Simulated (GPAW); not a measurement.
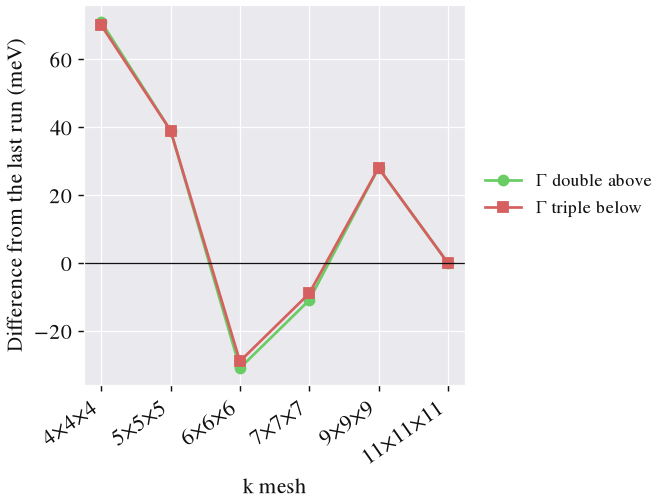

Levels of zincblende WAu, space group F-43m (No. 216), 2 atoms in the primitive cell (cubic a = 5.818 Å), a metal, as the k mesh is raised at fixed smearing. Each is counted from the Fermi level of its run and named by k point, degeneracy (spin aside) and its side in the last run. Method: PBE, GPAW PAW data sets (gpaw-data 1.2.1), other valence, no spin polarisation, no spin-orbit coupling, 600 eV cutoff, Fermi-Dirac smearing of 0.05 eV (GPAW 26.7.0).

Question: How do these levels converge with the mesh?

Answer: They move together: their mean lies up to 70 meV from that of the last run, and each level follows the mean within 1 meV. So it is mostly the Fermi level that moves: it is fixed by counting states on the mesh. The last step, from 9×9×9 to 11×11×11, still moves them by up to 28 meV.

| k mesh | Γ double above (eV) | Γ triple below (eV) |
| --- | --- | --- |
| 4×4×4 | 1.524 | −0.690 |
| 5×5×5 | 1.492 | −0.721 |
| 6×6×6 | 1.422 | −0.789 |
| 7×7×7 | 1.442 | −0.769 |
| 9×9×9 | 1.481 | −0.732 |
| 11×11×11 | 1.453 | −0.760 |

Spin-orbit coupling is left out, which matters for Au and W. The cell was built by a generator and needn't be a form met in nature.

Time and hardware: 6 timed runs behind this needed 13 to 69 s of wall time each (median 24 s), on one thread of Arm Neoverse N1. The hosts were shared with other jobs.
